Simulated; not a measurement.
# CHN: geometry relaxation

CHN, computed with r2SCAN/def2-SVP, RKS.

Figures and captions count atoms from 1; the log counts them from 0 in places.

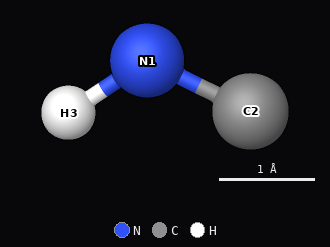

Fig. 1: The input geometry (ball-and-stick view, seen at a tilt; atoms are numbered from 1 in the order of the input). Bond lengths as drawn: C–N 1.21 Å and H–N 1.01 Å.

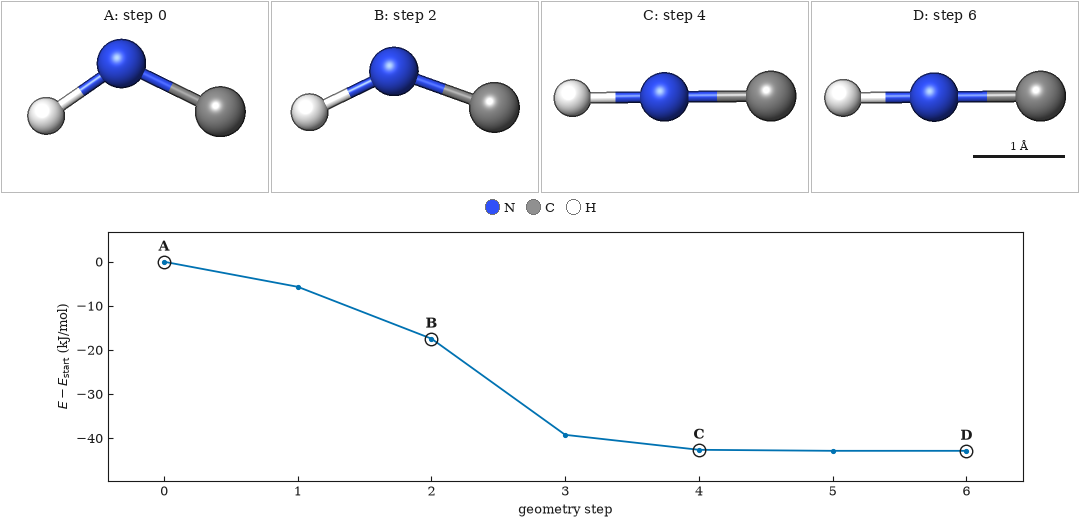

Fig. 2: Frames of the relaxation (ball-and-stick view, seen on its broad side) above the curves, on which the letters mark them (the first geometry is step 0 here and step 1 in the log).

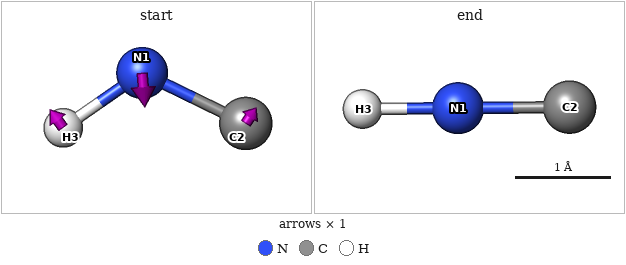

Fig. 3: Before (left) and after (right) the relaxation, at one scale (ball-and-stick view, seen on its broad side). The pink arrows give the displacements, at true length. N1 moves most after the best rigid fit: 0.37 Å. Largest moves by element: N 0.37 Å, H 0.25 Å, C 0.21 Å. Among the contacts that change: N1–C2 1.214 → 1.176 Å, N1–H3 1.014 → 1.006 Å. Among the angles that change: C2–N1–H3 119.2° → 180.0°. After 6 geometry steps the energy has fallen by 42.9 kJ/mol. The largest force component goes from 1.9 to 0.00071 eV/Å. (Atoms are counted from 1 in the order of the input.)

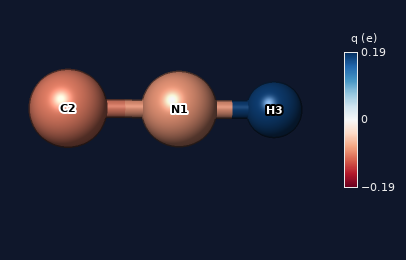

Fig. 4: Mulliken charges, as the colour of each atom (ball-and-stick view, seen at a tilt; atoms are numbered from 1 in the order of the input). By element: N −0.08, C −0.10 and H +0.18 e.

The input that produced these results follows, with the program's output.

## The input
```yaml
basis:
  gaussian:
    orbitals: def2-SVP
crystal:
  periodic: [false, false, false]
  atoms:
    - {symbol: "N", position_ang: [0.336900, 2.061700, -0.854600]}
    - {symbol: C, position_ang: [0.365600, 1.114900, -0.096000]}
    - {symbol: H, position_ang: [-0.411400, 2.740600, -0.770200]}
hamiltonian:
  xc: r2scan
relax: {}
```

Launched with:
```bash
dft run molecule.yaml --threads 1 --pin off --max-ram 3480MiB --events-out events.jsonl --progress --plain --runs-dir runs
```

## Log
```
The last accepted step is kept in runs//last_step.txt (removed where the run ends without a failure and the disk answers)
Functional definition: r2SCAN
  name "r2SCAN"
  parameter k0 = 0.174
  parameter k1 = 0.065
  parameter a1 = 4.9479
  exchange = r2scan_x(k0 = k0, k1 = k1, a1 = a1)
  correlation = r2scan_c
388 factors; their error is unknown
mean field evaluation 1: about -2534.7684 eV, gradient 3.7e1 eV
mean field evaluation 2: about -2525.0982 eV, gradient 7.5e1 eV
mean field evaluation 4: about -2537.5834 eV, gradient 1.4e0 eV
mean field evaluation 8: about -2537.5914 eV, gradient 1.4e-2 eV
mean field evaluation 16: about -2537.5696 eV, gradient 5.6e-6 eV
mean field -2537.56957601 eV, -93.2539618918 hartree, gradient 5.6e-6 eV, S^2 0.000000; 0 other end points of the search recorded, 0 dependent functions left out
the calculation of the forces begins
reference -2537.56958067 eV, -93.2539620634 hartree; 7, 7 occupied and 26, 26 virtual orbitals, 388 factors
relax step   1: F+E_penalty+E_count = -2537.56957601 eV  Δ(F+E_penalty+E_count) = +0.000e0 eV  max|allowed force component| = 1.897e0 eV/Å  Δτ_max = 0.0000 Å  (26 SCF iters, accepted)
these checks for a lower state are left out or cut short: starts, cluster_reference, orbital_swaps, neighbouring_geometries, increment
388 factors; their error is unknown
mean field -2537.62844384 eV, -93.2561252448 hartree, gradient 6.5e-6 eV, S^2 0.000000; 0 other end points of the search recorded, 0 dependent functions left out
the calculation of the forces begins
reference -2537.62844855 eV, -93.2561254177 hartree; 7, 7 occupied and 26, 26 virtual orbitals, 388 factors
relax step   2: F+E_penalty+E_count = -2537.62844384 eV  Δ(F+E_penalty+E_count) = -5.887e-2 eV  max|allowed force component| = 9.476e-1 eV/Å  Δτ_max = 0.0211 Å  (28 SCF iters, accepted)
these checks for a lower state are left out or cut short: starts, cluster_reference, orbital_swaps, neighbouring_geometries, increment
388 factors; their error is unknown
mean field evaluation 32: about -2537.7504 eV, gradient 5.6e-6 eV
mean field -2537.75035022 eV, -93.2606052215 hartree, gradient 5.6e-6 eV, S^2 0.000000; 0 other end points of the search recorded, 0 dependent functions left out
the calculation of the forces begins
reference -2537.75035506 eV, -93.2606053995 hartree; 7, 7 occupied and 26, 26 virtual orbitals, 388 factors
relax step   3: F+E_penalty+E_count = -2537.75035022 eV  Δ(F+E_penalty+E_count) = -1.219e-1 eV  max|allowed force component| = 1.554e0 eV/Å  Δτ_max = 0.0713 Å  (34 SCF iters, accepted)
these checks for a lower state are left out or cut short: starts, cluster_reference, orbital_swaps, neighbouring_geometries, increment
388 factors; their error is unknown
mean field -2537.97620030 eV, -93.2689050591 hartree, gradient 1.0e-5 eV, S^2 0.000000; 0 other end points of the search recorded, 0 dependent functions left out
the calculation of the forces begins
reference -2537.97620536 eV, -93.2689052448 hartree; 7, 7 occupied and 26, 26 virtual orbitals, 388 factors
relax step   4: F+E_penalty+E_count = -2537.97620030 eV  Δ(F+E_penalty+E_count) = -2.259e-1 eV  max|allowed force component| = 8.905e-1 eV/Å  Δτ_max = 0.2000 Å  (31 SCF iters, accepted)
these checks for a lower state are left out or cut short: starts, cluster_reference, orbital_swaps, neighbouring_geometries, increment
388 factors; their error is unknown
mean field -2538.01137049 eV, -93.2701975396 hartree, gradient 1.0e-5 eV, S^2 0.000000; 0 other end points of the search recorded, 0 dependent functions left out
the calculation of the forces begins
reference -2538.01137553 eV, -93.2701977250 hartree; 7, 7 occupied and 26, 26 virtual orbitals, 388 factors
relax step   5: F+E_penalty+E_count = -2538.01137049 eV  Δ(F+E_penalty+E_count) = -3.517e-2 eV  max|allowed force component| = 3.971e-1 eV/Å  Δτ_max = 0.0817 Å  (31 SCF iters, accepted)
these checks for a lower state are left out or cut short: starts, cluster_reference, orbital_swaps, neighbouring_geometries, increment
388 factors; their error is unknown
mean field -2538.01375736 eV, -93.2702852556 hartree, gradient 9.6e-6 eV, S^2 0.000000; 0 other end points of the search recorded, 0 dependent functions left out
the calculation of the forces begins
reference -2538.01376239 eV, -93.2702854404 hartree; 7, 7 occupied and 26, 26 virtual orbitals, 388 factors
relax step   6: F+E_penalty+E_count = -2538.01375736 eV  Δ(F+E_penalty+E_count) = -2.387e-3 eV  max|allowed force component| = 6.991e-2 eV/Å  Δτ_max = 0.0071 Å  (26 SCF iters, accepted)
these checks for a lower state are left out or cut short: starts, cluster_reference, orbital_swaps, neighbouring_geometries, increment
388 factors; their error is unknown
mean field evaluation 64: about -2538.0138 eV, gradient 6.7e-5 eV
mean field -2538.01378011 eV, -93.2702860915 hartree, gradient 6.7e-5 eV, S^2 0.000000; 0 other end points of the search recorded, 0 dependent functions left out
the calculation of the forces begins
reference -2538.01378514 eV, -93.2702862764 hartree; 7, 7 occupied and 26, 26 virtual orbitals, 388 factors
relax step   7: F+E_penalty+E_count = -2538.01378011 eV  Δ(F+E_penalty+E_count) = -2.275e-5 eV  max|allowed force component| = 7.046e-4 eV/Å  Δτ_max = 0.0004 Å  (18 SCF iters, accepted)
388 factors; their error is unknown
mean field -2538.01378011 eV, -93.2702860915 hartree, gradient 6.7e-5 eV, S^2 0.000000; 1 other end points of the search recorded, 0 dependent functions left out
the calculation of the forces begins
reference -2538.01378514 eV, -93.2702862764 hartree; 7, 7 occupied and 26, 26 virtual orbitals, 388 factors
Total energy: -2538.01378514 eV, -93.2702862764 hartree
Atom 0 at     0.074393     2.020327    -0.593706 Å, force     0.000304    -0.000535     0.000180 eV/Å
Atom 1 at     0.543623     1.026250    -0.176365 Å, force    -0.000356     0.000705    -0.000275 eV/Å
Atom 2 at    -0.326916     2.870623    -0.950729 Å, force     0.000052    -0.000170     0.000095 eV/Å
Dipole moment:    -0.262606     0.556386    -0.233605 e Å
```

## Trajectory as extended XYZ (Å, eV, eV/Å), 7 frames, from step=1 to step=7
```
3
Properties=species:S:1:pos:R:3:forces:R:3 step=1 energy=-2537.56958
N     0.3369    2.0617   -0.8546   -0.4147  -1.8604   1.8974
C     0.3656    1.1149   -0.0960    0.4423   1.2286  -1.3985
H    -0.4114    2.7406   -0.7702   -0.0276   0.6318  -0.4989
3
Properties=species:S:1:pos:R:3:forces:R:3 step=2 energy=-2537.62844
N     0.3275    2.0520   -0.8384   -0.7857  -0.3254   0.9476
C     0.3756    1.1116   -0.1019    0.4820   0.0006  -0.4167
H    -0.4120    2.7536   -0.7805    0.3037   0.3248  -0.5310
3
Properties=species:S:1:pos:R:3:forces:R:3 step=3 energy=-2537.75035
N     0.2830    2.0345   -0.7855   -1.4666   1.5545  -0.0198
C     0.4179    1.0790   -0.1115    0.5522  -1.0888   0.4240
H    -0.4098    2.8037   -0.8238    0.9143  -0.4657  -0.4042
3
Properties=species:S:1:pos:R:3:forces:R:3 step=4 energy=-2537.97620
N     0.1379    2.0204   -0.6486   -0.5917   0.4273   0.1574
C     0.5177    1.0189   -0.1479   -0.0623   0.4632  -0.3294
H    -0.3645    2.8779   -0.9243    0.6541  -0.8905   0.1720
3
Properties=species:S:1:pos:R:3:forces:R:3 step=5 energy=-2538.01137
N     0.0771    2.0179   -0.5940   -0.1670   0.3373  -0.1349
C     0.5448    1.0230   -0.1747   -0.0251   0.0598  -0.0278
H    -0.3308    2.8764   -0.9521    0.1921  -0.3971   0.1627
3
Properties=species:S:1:pos:R:3:forces:R:3 step=6 energy=-2538.01376
N     0.0741    2.0206   -0.5936    0.0339  -0.0699   0.0285
C     0.5438    1.0260   -0.1763   -0.0275   0.0573  -0.0237
H    -0.3268    2.8706   -0.9508   -0.0065   0.0126  -0.0049
3
Properties=species:S:1:pos:R:3:forces:R:3 step=7 energy=-2538.01378
N     0.0744    2.0203   -0.5937    0.0003  -0.0005   0.0002
C     0.5436    1.0263   -0.1764   -0.0004   0.0007  -0.0003
H    -0.3269    2.8706   -0.9507    0.0001  -0.0002   0.0001
```

## Key numbers

- outcome: converged
- total energy: −93.270286 hartree
- basis functions: 33
- largest force: 0.001 eV/Å
- SCF solution under orbital rotations: stable
- dipole moment: 3.16 D
- hardware: 1 thread of Arm Neoverse V1, 24 GiB of memory available, shared host
- wall time: 5.7 s
- peak memory: 0.097 GiB
